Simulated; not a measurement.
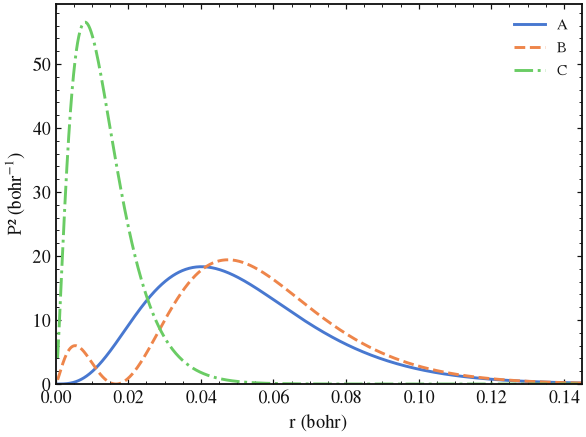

U⁸⁶⁺ (Z = 92, 6 electrons) in the configuration [He] 2s2 2p2 (high spin). Level of theory: scalar-relativistic Kohn-Sham, r2SCAN, spin-polarised, spherical densities, finite nucleus. Computed with the in-house radial solver.

The plot shows the radial probability densities P² of 1s up, 2s up and 2p up.

Question: Which curve belongs to which orbital?

Answer: A is 2p up; B is 2s up; C is 1s up. 1s up: outer maximum at 0.00812 bohr, ⟨r⟩ = 0.0136 bohr, 0 nodes, eigenvalue −127.1 keV; 2p up: outer maximum at 0.0402 bohr, ⟨r⟩ = 0.0514 bohr, 0 nodes, eigenvalue −27.97 keV; 2s up: outer maximum at 0.0475 bohr, ⟨r⟩ = 0.0557 bohr, 1 node, eigenvalue −31.53 keV.

The run behind this took 0.06 s of wall time on one thread (processor not recorded).
